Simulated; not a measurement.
# Single-point calculation, with input and output: Mn3AgC

System: Mn3AgC (Pm-3m, 5 atoms in the cell).
Method: DFT PBE, scalar-relativistic, plane waves, PAW, no spin polarisation.

The structure was built on a prototype by a generator; it need not be a known phase. It belongs to a series of runs on one base structure; here: volume nm: 1.18 V/V0. Figures and captions count atoms from 1; the log counts them from 0 in places.

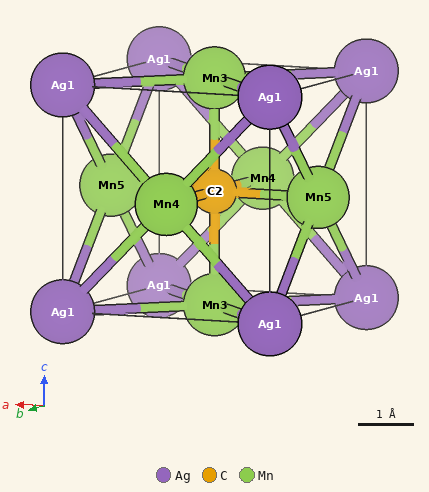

Fig. 1: The structure (ball-and-stick view of the cell of the calculation, seen at an oblique angle; atoms are numbered from 1 in the order of the input).

**Results in brief**

- outcome: converged
- space group (tolerance 0.01 Å): Pm-3m (221)
- electrons treated: 68
- free energy: −19534.0846 eV
- Fermi energy: 12.987 eV
- gap on the k-point mesh: none (metallic)
- pressure: −33.05 GPa
- largest force (length of the vector): under 0.001 eV/Å
- hardware: 1 thread of Arm Neoverse V1, 24 GiB of memory available, shared host
- wall time: 8.3 s
- peak memory: 0.41 GiB

**Notes**

The run has no spin polarisation, so a magnetic state may lie lower. The cell is under a tension of 33 GPa at this level, so it is not at its equilibrium volume.

**The input**
```yaml
crystal:
  lattice:
    - [4.1794387698, 0.0, 0.0]
    - [0.0, 4.1794387698, 0.0]
    - [0.0, 0.0, 4.1794387698]
  atoms:
    - { symbol: Ag, position: [0.0, 0.0, 0.0] }
    - { symbol: C, position: [0.5, 0.5, 0.5] }
    - { symbol: Mn, position: [0.5, 0.5, 0.0] }
    - { symbol: Mn, position: [0.5, 0.0, 0.5] }
    - { symbol: Mn, position: [0.0, 0.5, 0.5] }
basis:
  ecutwfc: 420
kpoints:
  mp_grid: { grid: [10, 10, 10] }
hamiltonian:
  xc: pbe
scf:
  occupations: { method: gaussian, width: 0.1 }
  lower_state_search: "off"
output:
  forces: true
  stress: true
  eigenvalues: true
```

Launched with:
```bash
dft run input.yaml --threads 1 --pin off --max-ram 2560MiB --backend cpu --events-out ev --progress --plain --runs-dir out
```

**Output**
```
Engine: dft, aarch64-unknown-linux-gnu
Pseudopotentials: kind: paw
Pseudopotential: Ag, paw, valence charge 19, recommended cutoff 420 eV (normal), Ag.paw
Pseudopotential: C, paw, valence charge 4, recommended cutoff 420 eV (normal), C.paw
Pseudopotential: Mn, paw, valence charge 15, recommended cutoff 420 eV (normal), Mn.paw
Functional definition: PBE
  parameter kappa = 0.804
  parameter beta = 0.06672455060314922
  exchange = pbe_x(kappa = kappa, mu = beta*pi^2/3)
  correlation = pbe_c(beta = beta)
Crystal: 5 atoms, lattice volume = 73.005 Å³
Basis set: ecut = 420 eV, 1365 PW (Γ), exchange–correlation on 60×60×60 points (8 copies of the dense FFT grid, shifted against one another)
Bands: 41, of which v1, the nominal top of the filled ones, is band 34 counted from 1 (33 counted from 0)
Symmetry: 48 space group operations
Space group: Pm-3m (ITA 221), of the structure as read, at distance tolerance 4.2e-5 Å
k-points: 56 of 1000
Non-local potential: Ag, projectors of the file, l = 0: 3, l = 1: 2, l = 2: 2, l = 3: 1
Non-local potential: C, projectors of the file, l = 0: 2, l = 1: 2, l = 2: 1
Non-local potential: Mn, projectors of the file, l = 0: 3, l = 1: 2, l = 2: 3, l = 3: 1
PAW form: soft (Blöchl's): semilocal exchange-correlation on the pseudo side does not see the compensation charge
PAW one-centre angular grid: Ag, 590 points (default); XC on 64 Gauss nodes
PAW one-centre angular grid: C, 110 points (default); XC on 64 Gauss nodes
PAW one-centre angular grid: Mn, 590 points (default); XC on 64 Gauss nodes
Initial density: superposition of atomic densities (neutral atoms: chi_scale 0, normalization atom), corrected by the library's trained network
Initial wavefunctions: pseudopotential atomic-orbital guess
Functional: x = pbe(κ = 0.804, μ = 0.2195149727645171), c = pbe(β = 0.06672455060314922)
SCF iter   1: F=—  HF=-19534.085656 eV  |F-HF|=—  |Δ(HF+E_count)|=         —  Δρ=7.76e-3  dr2=1.33e-2  ethr=1.77e-3  ⟨swp⟩=3.9  Hψ=6606  notcnv=0
preconditioner: auto → Kerker (q_TF=auto, 2.696 Å⁻¹)  [metal: Δε(μ)=0.012 eV  Ē_g=3.962 eV  σ=0.100 eV  W_gap=0.07  n_scr=26 (ndim 8)  ℏωp=26.1 eV  f_vac=0.000  D(μ)=11.47/eV (n_scr^D=178)]
SCF iter   2: F=—  HF=-19534.084530 eV  |F-HF|=—  |Δ(HF+E_count)|=   1.13e-3  Δρ=3.76e-3  dr2=2.56e-3  ethr=1.96e-5  ⟨swp⟩=2.3  Hψ=3562  notcnv=0
SCF iter   3: F=—  HF=-19534.084584 eV  |F-HF|=—  |Δ(HF+E_count)|=   5.39e-5  Δρ=1.70e-3  dr2=7.62e-4  ethr=3.77e-6  ⟨swp⟩=1.7  Hψ=2441  notcnv=0
SCF iter   4: F=—  HF=-19534.084513 eV  |F-HF|=—  |Δ(HF+E_count)|=   7.14e-5  Δρ=3.06e-4  dr2=5.66e-5  ethr=1.12e-6  ⟨swp⟩=1.1  Hψ=2296  notcnv=0
SCF iter   5: F=—  HF=-19534.084555 eV  |F-HF|=—  |Δ(HF+E_count)|=   4.28e-5  Δρ=9.48e-5  dr2=8.61e-6  ethr=8.32e-8  ⟨swp⟩=2.2  Hψ=3831  notcnv=0
SCF iter   6: F=—  HF=-19534.084554 eV  |F-HF|=—  |Δ(HF+E_count)|=   1.26e-6  Δρ=2.95e-5  dr2=8.40e-7  ethr=1.27e-8  ⟨swp⟩=2.1  Hψ=3209  notcnv=0
SCF iter   7: F=-19534.084554 eV  HF=-19534.084554 eV  |F-HF|=4.46e-8  |Δ(HF+E_count)|=   8.87e-8  Δρ=1.41e-5  dr2=8.93e-8  ethr=1.47e-10  ⟨swp⟩=3.9  Hψ=8895  notcnv=0
SCF 1 converged in 7 iterations: F = -19534.084554 eV  dr2 = 8.93e-8
  greatest PAW one-centre occupation: 1.001 electrons in one spin orbital (limit 2), on the Ag atom at site 0 (counted from 0), in its partial waves of l = 0
SCF converged after 7 iterations
Free energy (F): -19534.084554 eV
Harris-Foulkes:  -19534.084554 eV  (|F-HF|=4.46e-8)
Internal energy: -19534.025763 eV  (E = F + TS)
E sigma→0 (E₀):  -19534.055158 eV
Entropy (-TS):   -0.058791 eV (-11.758 meV/atom)
Fermi energy:    12.986532 eV
--- Per-component energies (eV) ---
  E_band       = -1071.955143
  E_kinetic    = 1511.919074
  E_local      = -8474.407237  (includes V_loc(G=0)·N_el)
  E_nonlocal   = 827.019101
  E_hartree    = 3546.212106
  E_xc         = -566.505839
  E_vxc        = -721.034919  (∫ρ·V_xc dr)
  E_paw        = -7896.176339  (= ΣΔE_a)
  E_vpaw       = -1307.895899  (= ΣTr[D̂ρ^β])
  E_aug_tail   = 0.000280  (compensation charges beyond the density's cutoff)
  E_ewald      = -8482.086909
  E_smearing   = -0.058791  (= −TS)
  E_closure    = -0.000000  (closes the sum)
  Σ components = -19534.084554   (vs F -19534.084554, Δ=0.00e0)
--- Forces (eV/Å), atoms counted from 1 ---
  atom   1  Ag    -0.00000000     0.00000000     0.00000000
  atom   2  C      0.00000000     0.00000000     0.00000000
  atom   3  Mn     0.00000000    -0.00000000    -0.00000000
  atom   4  Mn     0.00000000    -0.00000000     0.00000000
  atom   5  Mn     0.00000000    -0.00000000     0.00000000
  max |Σ_I F_I| component: 3.13e-28 eV/Å
--- Stress (GPa, compression-positive) ---
      -33.051577      -0.000000      -0.000000
       -0.000000     -33.051577      -0.000000
        0.000000       0.000000     -33.051577
  P = ⅓ Tr σ = -33.0516 GPa (-330.516 kbar)
--- Band table (eV; the first three rows and the last of 56) ---
  k-point 0: bands = ["-78.5995", "-66.1496", "-66.1334", "-66.1334", "-42.0536", "-42.0536", "-42.0536", "-34.9357", "-34.9357", "-34.9357", "-34.8652", "-34.8652", "-34.8652", "-34.8456", "-34.8456", "-34.8456", "1.4526", "8.0148", "8.4640", "8.4640", "8.8067", "8.8067", "8.8067", "10.8627", "10.8627", "10.8627", "11.4993", "11.4993", "11.4993", "12.1533", "12.1533", "13.0645", "13.0645", "13.1757", "13.1757", "13.1757", "13.6577", "13.7850", "13.7850", "13.7850", "16.5518"]
  k-point 1: bands = ["-78.5995", "-66.1492", "-66.1337", "-66.1334", "-42.0536", "-42.0536", "-42.0536", "-34.9346", "-34.9346", "-34.9337", "-34.8655", "-34.8655", "-34.8653", "-34.8477", "-34.8464", "-34.8464", "1.5006", "8.0491", "8.4855", "8.4959", "8.8018", "8.8018", "8.8175", "10.5740", "10.7977", "10.7977", "11.4890", "11.5574", "11.5574", "12.1262", "12.1785", "13.0594", "13.1236", "13.1389", "13.1389", "13.1686", "13.6237", "13.7851", "13.8199", "13.8199", "16.6058"]
  k-point 2: bands = ["-78.5995", "-66.1482", "-66.1347", "-66.1334", "-42.0537", "-42.0535", "-42.0535", "-34.9316", "-34.9316", "-34.9282", "-34.8665", "-34.8665", "-34.8655", "-34.8536", "-34.8484", "-34.8484", "1.6327", "8.0591", "8.5425", "8.6398", "8.7876", "8.7876", "8.8461", "10.0437", "10.6816", "10.6816", "11.4610", "11.6436", "11.6436", "11.9857", "12.2533", "13.0451", "13.0527", "13.0527", "13.0785", "13.1504", "13.5255", "13.7853", "13.9255", "13.9255", "16.7506"]
  k-point 55: bands = ["-78.5995", "-66.1388", "-66.1388", "-66.1388", "-42.0541", "-42.0541", "-42.0541", "-34.9868", "-34.9058", "-34.9058", "-34.9058", "-34.8636", "-34.8636", "-34.8372", "-34.8372", "-34.8372", "3.2379", "7.5157", "7.5157", "7.5157", "9.2360", "9.2360", "9.2360", "9.2533", "9.2533", "10.0905", "12.2488", "12.2488", "12.2488", "12.7430", "12.7430", "12.7430", "13.0803", "13.0803", "13.0803", "13.2728", "13.2728", "13.6493", "13.6493", "13.6493", "15.7439"]
```

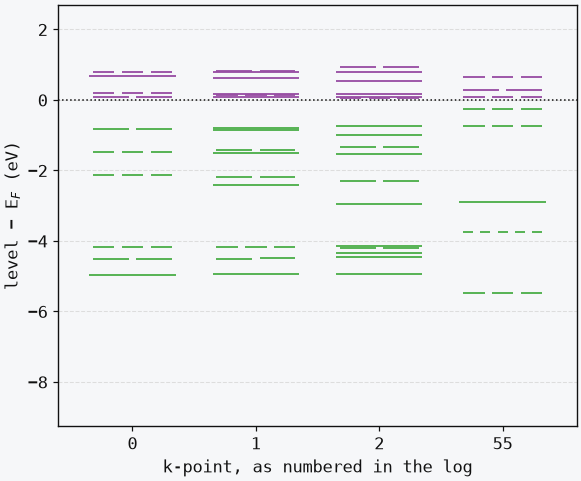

Fig. 2: Kohn–Sham levels near the Fermi level (dotted) at the few k-points that the log prints; levels within 0.02 eV of each other stand side by side. The system is metallic on the full mesh.
